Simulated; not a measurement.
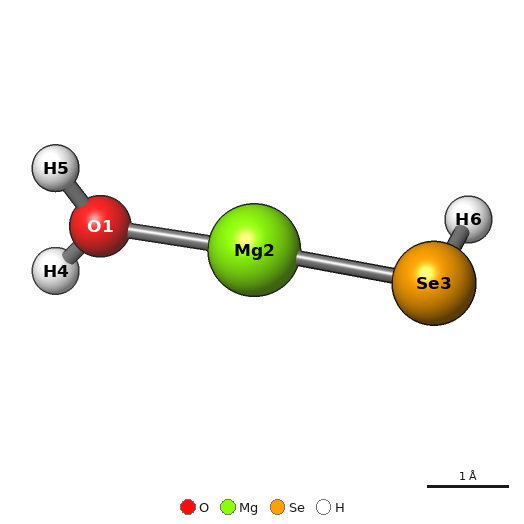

Orthographic view with a scale bar. State: charge +1, singlet. The computed structure is the end point of a PBE0-D4/def2-TZVP optimisation. No frequency run is at hand to confirm it as a minimum.

Write Cartesian coordinates in Å in the frame of the picture: x to the right, y up, z towards the viewer, origin at the mean of the atomic positions.

```xyz
6
H3MgOSe
O   -1.59   0.13  -0.19
Mg   0.33  -0.17   0.25
Se   2.57  -0.59   0.86
H   -2.15  -0.43  -0.75
H   -2.15   0.85   0.13
H    3.00   0.21  -0.31
```

The PBE0-D4/def2-TZVP run behind this (6 atoms in its input) took 17 s of wall time on 2 threads of Arm Neoverse V1. The host was shared with other jobs. The program was a development build.
